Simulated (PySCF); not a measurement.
C$_{6}$H$_{6}$O, SMILES `Oc1ccccc1`.

PySCF calculation, TPSS/6-311+G**, gas phase; geometry: GFN2-xTB. No frequency check shows the geometry to be a minimum. The basis has diffuse s and p functions alone, which still leaves polarisabilities too small, most of all across bonds.

Cartesian coordinates (Å):

```
O1      -2.2941   -0.1141    0.0000
C2      -0.9351   -0.0341    0.0000
C3      -0.2060   -1.2193    0.0000
C4       1.1742   -1.1769    0.0000
C5       1.8403    0.0382    0.0000
C6       1.1151    1.2164    0.0000
C7      -0.2681    1.1848    0.0000
H8      -2.6731    0.7731    0.0000
H9      -0.7403   -2.1560    0.0000
H10      1.7345   -2.1000    0.0000
H11      2.9192    0.0662    0.0000
H12      1.6251    2.1686    0.0000
H13     -0.8353    2.1071    0.0000
```

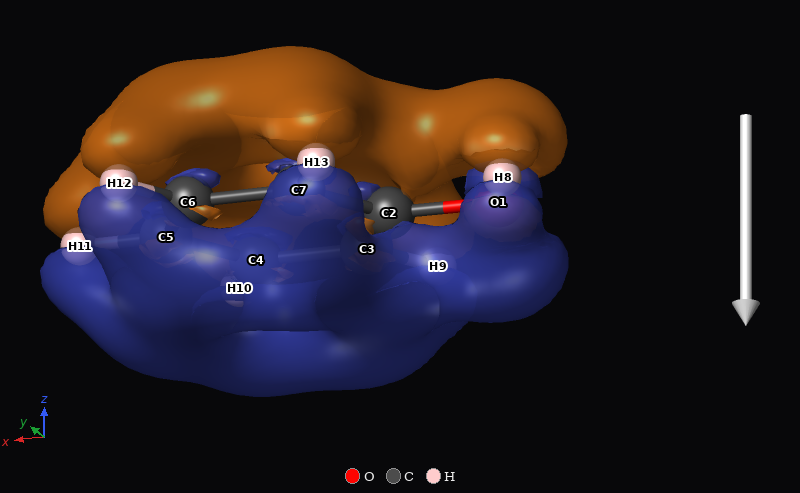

Change of the electron density in a uniform field of 0.41 V/Å along −z (arrow), surfaces at ±0.0015 e/Å³ (orange: gain, blue: loss).

What dipole is induced, and what polarisability does it imply?

The induced dipole is 0.87 D (along the field); α along this axis, from the fields in both directions, is 43 bohr³ (6.3 Å³).

Which atoms gain and lose the most charge?

Hardly any: no atom's Hirshfeld charge changes by as much as 0.002 e. The density shifts from one side of each atom to the other; 0.087 electrons are displaced in all.

Cost: the PySCF run behind this (13 atoms in its input) took 3 min (wall time) on one thread of Arm Neoverse V2. The host was shared with other jobs.
